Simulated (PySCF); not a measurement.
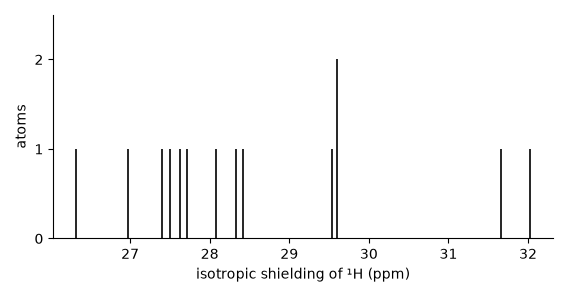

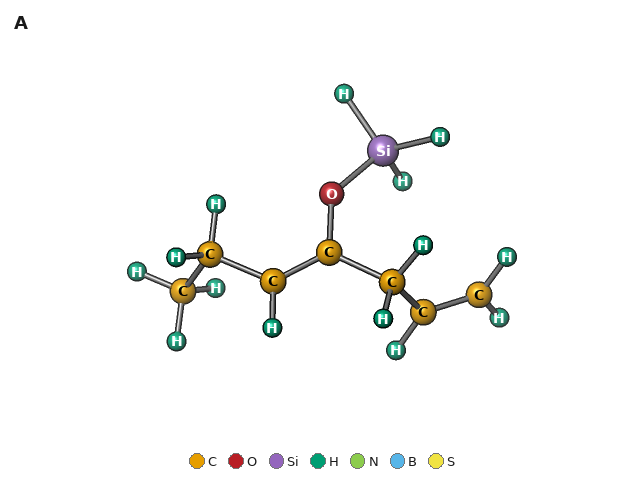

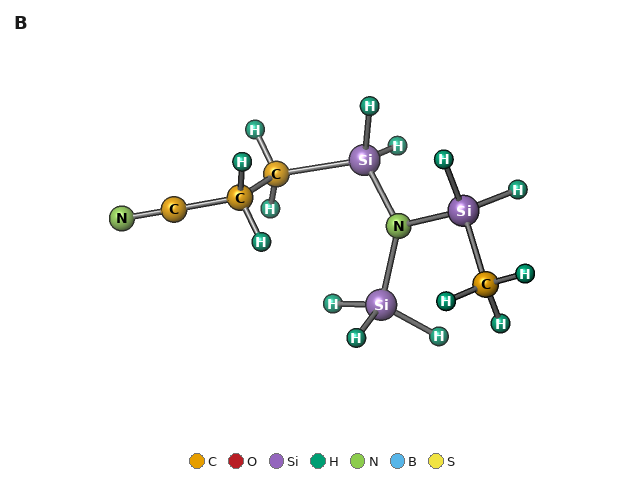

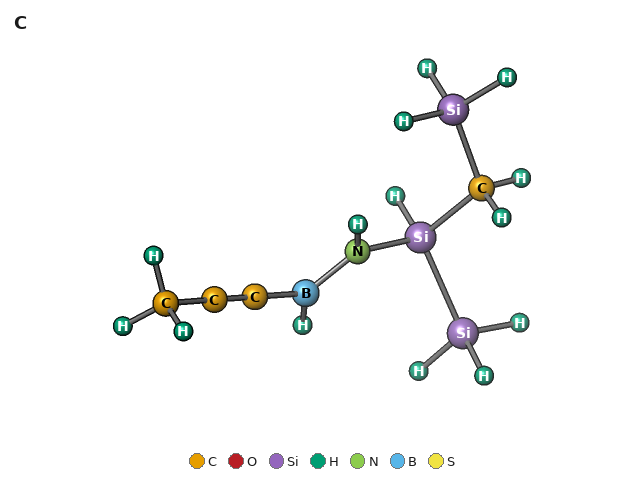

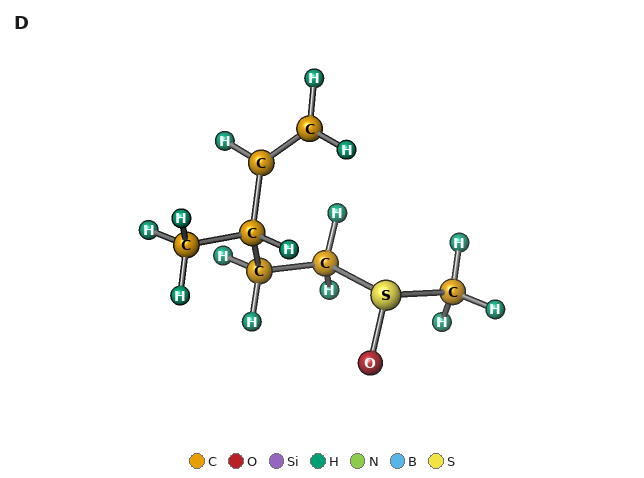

The sticks are computed shieldings of one of the molecules, for one fixed geometry (GFN2-xTB) with near-equal lines merged to their mean. Low shielding means a high chemical shift. Method: GIAO PBE0/pcSseg-1 NMR shielding, non-relativistic, gas phase (PySCF 2.14.0).

### Which molecule gives this pattern?

C, `CC#CBN[Si@H]([SiH3])C[SiH3]`. Its 14 H atoms give lines at 26.32, 26.97, 27.41, 27.51, 27.63, 27.72, 28.07, 28.33, 28.42, 29.53, 29.60 (2 atoms), 31.66, 32.02 ppm.

The geometry is semi-empirical. Around B, Si such bond lengths and angles can be off by a tenth of an ångström or more and by several degrees, and values that hang on the shape move with them.

Timing: 4 timed runs behind this (PBE0/pcSseg-1 NMR shielding; inputs of 23 atoms) took 89 s to 2.2 min of wall time each, on one thread of Intel Xeon or Intel Xeon at 2.7 GHz. The hosts were shared, so the times are rough.
